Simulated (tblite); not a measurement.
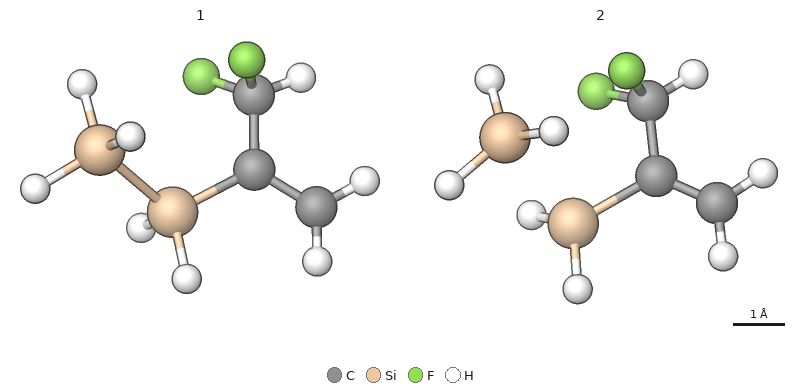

Two geometries of C₃H₈F₂Si₂ (charge +1, multiplicity 2), drawn at one scale. One is the start of a relaxation, the other its converged end. The picture is a ball-and-stick view, seen at a tilt.

The calculation used GFN2-xTB geometry optimisation, gas phase (tblite). 

Q: Which of the two is the end point?

A: Structure 2 is the relaxed one. The energy falls by 82.9 kJ/mol in 95 geometry steps. An H atom moves most after the best rigid fit: 0.49 Å. By element the largest moves are H 0.49 Å, F 0.45 Å, Si 0.37 Å, C 0.18 Å. Near-neighbour distances that change, for instance: Si–Si 2.313 → 2.776 Å, C–C 1.431 → 1.330 Å, C–Si 1.838 → 1.887 Å, H–Si 1.490 → 1.453 Å. Bond angles that change, for instance: H–Si–H 106.3° → 120.6°, H–Si–H 109.1° → 119.8°, H–Si–H 107.8° → 116.0°. Cost: 0.53 s on 1 thread of Arm Neoverse V2, on a shared host.
